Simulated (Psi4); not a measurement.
# CIF2 (SMILES F[C](F)I): USVWN5/def2-SVP (core potential)

What is the energy change on altering one bond length of CIF2 at USVWN5/def2-SVP (core potential)? 

The results are computed with Psi4 1.11.

6 further runs of the same task are left out: 5 that didn't finish, 1 set aside as unsound or not needed.

## (1) The molecule

CIF2: 4 atoms, total charge 0, spin state doublet. SMILES: `F[C](F)I`. The coordinates come from a PBE0-D4/def2-TZVP relaxation.

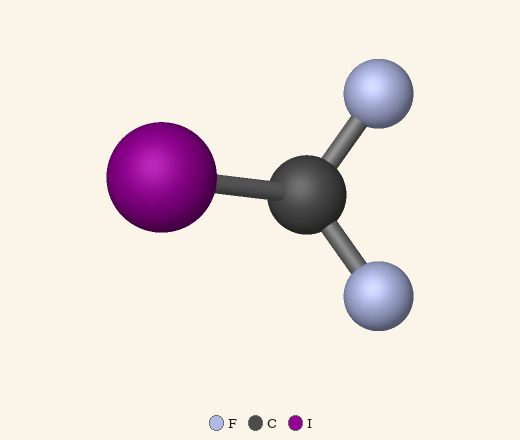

The structure, seen from a chosen angle (fluorine light blue, carbon dark grey, iodine purple).

## (2) A single-point energy at USVWN5/def2-SVP (core potential)

File calc.in:

```
memory 1.6 GB

molecule mol {
  0 2
  F      1.211500     0.084400     0.645900
  C     -0.052600    -0.099200     0.339800
  F     -0.252800    -1.355400     0.012400
  I     -0.850600     1.309900    -1.018500
  units angstrom
  symmetry c1
  no_reorient
  no_com
}

set globals {
  basis def2-SVP
  reference uks
  puream true
  e_convergence 1e-09
  d_convergence 1e-08
  scf_type pk
  dft_radial_points 99
  dft_spherical_points 590
  maxiter 200
}

E, wfn = energy("scf", dft_functional={"name": "SVWN5", "x_functionals": {"LDA_X": {}}, "c_functionals": {"LDA_C_VWN": {}}}, return_wfn=True)
oeprop(wfn, "LOWDIN_CHARGES", "QUADRUPOLE", "DIPOLE", title="SCF")
```

Launch:

```bash
$ psi4 -n 1 calc.in calc.out
```

calc.out:

```text
[...]
    !!!  WARNING: ECP capability is in beta. Please check occupations closely.  !!!
[...]
  Running in c1 symmetry.
[...]
  Nuclear repulsion =  182.572059995854886
[...]
  Multiplicity = 2
[...]
  Nalpha       = 25
  Nbeta        = 24
[...]
    Number of basis functions: 68
[...]
   @UKS iter   1:  -532.99475199350832   -2.45413e+00   8.27280e-03 ADIIS/DIIS
[...]
   @UKS iter  14:  -533.22461229696546   -1.13687e-12   2.75147e-09 DIIS
[...]
   @S^2 Observed:                7.513668200E-01
[...]
    Orbital Energies [Eh]
    ---------------------
    Alpha Occupied:
       1A    -24.157599     2A    -24.157572     3A     -9.987946
       4A     -6.607956     5A     -4.683284     6A     -4.667969
       7A     -4.666798     8A     -1.831423     9A     -1.826753
      10A     -1.825882    11A     -1.813196    12A     -1.813177
      13A     -1.194664    14A     -1.128592    15A     -0.699383
      16A     -0.614339    17A     -0.546751    18A     -0.499575
      19A     -0.493462    20A     -0.416461    21A     -0.393811
      22A     -0.369203    23A     -0.269717    24A     -0.259174
      25A     -0.193382
    Alpha Virtual:
[...]
  @UKS Final Energy:  -533.22461229696546
   => Energetics <=
    Nuclear Repulsion Energy =            182.5720599958548860
    One-Electron Energy =               -1209.9625502544304254
    Two-Electron Energy =                 540.6132675850001306
    DFT Exchange-Correlation Energy =     -46.4473896233901584
    Empirical Dispersion Energy =           0.0000000000000000
    VV10 Nonlocal Energy =                  0.0000000000000000
    Total Energy =                       -533.2246122969654607
[...]
 Multipole Moments:
 ------------------------------------------------------------------------------------
     Multipole            Electronic (a.u.)      Nuclear  (a.u.)        Total (a.u.)
 ------------------------------------------------------------------------------------
 L = 1.  Multiply by 2.5417464519 to convert [e a0] to [Debye]
 Dipole X            :         24.4438557          -24.4762997           -0.0324440
 Dipole Y            :        -39.0574090           39.1424642            0.0850552
 Dipole Z            :         32.9499024          -33.0683175           -0.1184151
 Magnitude           :                                                    0.1493624
 L = 2.  Multiply by 1.3450342976 to convert [e a0^2] to [Debye ang]
 Quadrupole XX       :       -145.0699834          113.8790090          -31.1909745
 Quadrupole XY       :         84.2562710          -85.0615304           -0.8052594
[...]
```

Wall time 5.7 s (1 thread of Intel Xeon 6975P-C (Granite Rapids), shared host); peak memory 0.34 GiB.

## (3) The distorted shape, same level

File calc.dat:

```
memory 1600 mb

molecule {
  0 2
  F
  C 1 R2
  F 2 R3 1 A3
  I 2 R4 3 A4 1 D4

  R2 = 1.313528
  R3 = 1.31351
  A3 = 109.7821
  R4 = 2.7477
  A4 = 114.82595
  D4 = 131.15374
  units angstrom
  symmetry c1
}

set globals {
  basis                def2-SVP
  reference            uks
  puream               true
  e_convergence        1e-09
  d_convergence        1e-08
  scf_type             pk
  dft_radial_points    99
  dft_spherical_points 590
  maxiter              200
}

e_tot, wfn = energy('scf', dft_functional={"name": "SVWN5", "x_functionals": {"LDA_X": {}}, "c_functionals": {"LDA_C_VWN": {}}}, return_wfn=True)
oeprop(wfn, 'LOWDIN_CHARGES', 'QUADRUPOLE', 'DIPOLE', title='SCF')
print_variables()
```

Launch:

```bash
$ psi4 calc.dat calc.out -n 1
```

calc.out:

```text
[...]
    !!!  WARNING: ECP capability is in beta. Please check occupations closely.  !!!
[...]
  Running in c1 symmetry.
[...]
  Nuclear repulsion =  160.225172249825846
[...]
  Multiplicity = 2
[...]
  Nalpha       = 25
  Nbeta        = 24
[...]
    Number of basis functions: 68
[...]
   @UKS iter   1:  -532.82102878322451   -2.59070e+00   9.36999e-03 ADIIS/DIIS
[...]
   @UKS iter  16:  -533.19299956978386   -3.63798e-12   6.13188e-09 DIIS
[...]
   @S^2 Observed:                7.554190922E-01
[...]
    Orbital Energies [Eh]
    ---------------------
    Alpha Occupied:
       1A    -24.198000     2A    -24.197981     3A    -10.027475
       4A     -6.588150     5A     -4.663730     6A     -4.647858
       7A     -4.646530     8A     -1.810573     9A     -1.806631
      10A     -1.805570    11A     -1.792689    12A     -1.792668
      13A     -1.227916    14A     -1.161620    15A     -0.658728
      16A     -0.633861    17A     -0.576048    18A     -0.525887
      19A     -0.513275    20A     -0.449791    21A     -0.424631
      22A     -0.336689    23A     -0.244498    24A     -0.239270
      25A     -0.233413
    Alpha Virtual:
[...]
  @UKS Final Energy:  -533.19299956978386
   => Energetics <=
    Nuclear Repulsion Energy =            160.2251722498258459
    One-Electron Energy =               -1165.1646328185559014
    Two-Electron Energy =                 518.0508921950262220
    DFT Exchange-Correlation Energy =     -46.3044311960800528
    Empirical Dispersion Energy =           0.0000000000000000
    VV10 Nonlocal Energy =                  0.0000000000000000
    Total Energy =                       -533.1929995697838649
[...]
 Multipole Moments:
 ------------------------------------------------------------------------------------
     Multipole            Electronic (a.u.)      Nuclear  (a.u.)        Total (a.u.)
 ------------------------------------------------------------------------------------
 L = 1.  Multiply by 2.5417464519 to convert [e a0] to [Debye]
 Dipole X            :        -35.6597106           36.0200777            0.3603671
 Dipole Y            :         39.7251408          -40.2096936           -0.4845527
 Dipole Z            :         27.9309381          -28.2715867           -0.3406486
 Magnitude           :                                                    0.6933233
 L = 2.  Multiply by 1.3450342976 to convert [e a0^2] to [Debye ang]
 Quadrupole XX       :       -210.0970689          180.6473548          -29.4497141
 Quadrupole XY       :        200.4433649         -202.3502139           -1.9068490
[...]
```

Run time: 5.7 s. Hardware: 1 thread of Intel Xeon 6975P-C (Granite Rapids), shared host; peak memory 0.34 GiB.

## (4) Results

At USVWN5/def2-SVP (core potential):

| quantity | value |
| --- | --- |
| first shape: total energy | -533.22461 Eh |
| first shape: dipole moment | 0.38 D |
| first shape: HOMO energy (highest over α and β) | -5.26 eV |
| first shape: LUMO energy (lowest over α and β) | -3.92 eV |
| first shape: ⟨S²⟩ | 0.751 |
| distorted shape: total energy | -533.19300 Eh |
| distorted shape: dipole moment | 1.76 D |
| distorted shape: HOMO energy (highest over α and β) | -6.35 eV |
| distorted shape: LUMO energy (lowest over α and β) | -5.50 eV |
| distorted shape: ⟨S²⟩ | 0.755 |
| energy change with the C2–I4 bond stretched from 2.114 to 2.748 Å | 0.860 eV |

In words: With the C2–I4 bond stretched from 2.114 to 2.748 Å the energy rises by 0.86 eV (19.8 kcal/mol). The first shape isn't relaxed at this level, so the change isn't measured from a minimum.
